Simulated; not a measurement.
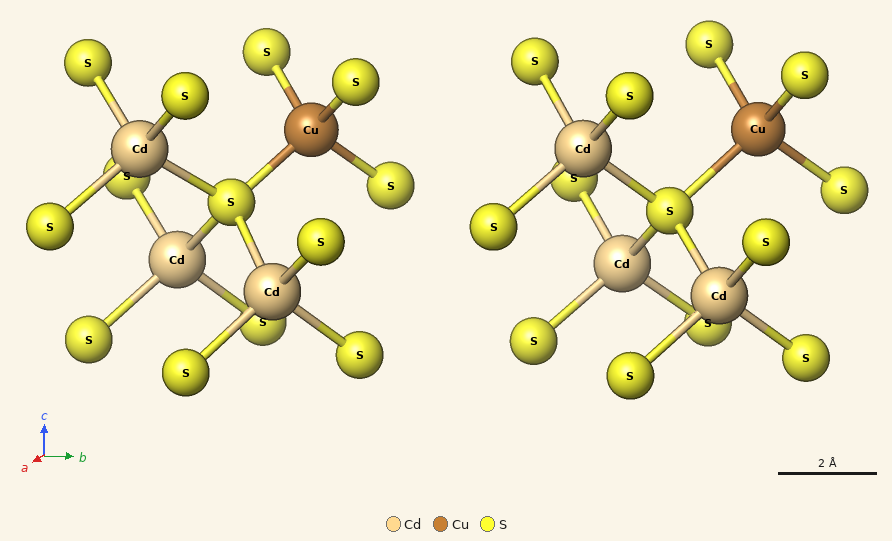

Two geometries of a defect cell of composition Cd₃₁CuS₃₂, drawn at one scale. One is the start of a relaxation, the other its converged end. Style: ball-and-stick. Shown: the atoms within 4.2 Å of the atom that moves most (axes of the cell of the calculation (origin shifted)), slightly off an axis.

These are results of an electronic-structure code, DFT, PBEsol, PAW, plane waves, not measurements. Settings: plane-wave cutoff 420 eV; k-point mesh 1 × 1 × 1; mesh shifted by (0.25, 0.25, 0.25); collinear spin; atoms relaxed in a fixed cell; force threshold 0.03 eV/Å; at most 80 steps.

> Which of the two is the end point?

The left one is the relaxed one. After 3 geometry steps the energy has fallen by 0.838 eV per cell of the calculation. Largest force component: 0.87 eV/Å at the start, 0.021 eV/Å at the end. The atom that moves furthest is an S atom (0.25 Å roughly along [−1 1 1]). Largest moves by element: S 0.25 Å, Cd 0.12 Å, Cu 0.02 Å. The cell doesn't change. Among the contacts that change: Cu–S 2.579 → 2.307 Å, Cu–S 2.518 → 2.302 Å, Cd–S 2.474 → 2.531 Å, Cd–S 2.557 → 2.523 Å. Among the angles between lasting bonds that change: S–Cd–S 108.0° → 114.8°, Cd–S–Cu 108.5° → 114.1°, Cd–S–Cd 110.2° → 104.8°. Cost: 6.7 s on 1 × NVIDIA GB200 with 8 threads of Arm Neoverse-V2, peak memory 2.2 GiB.
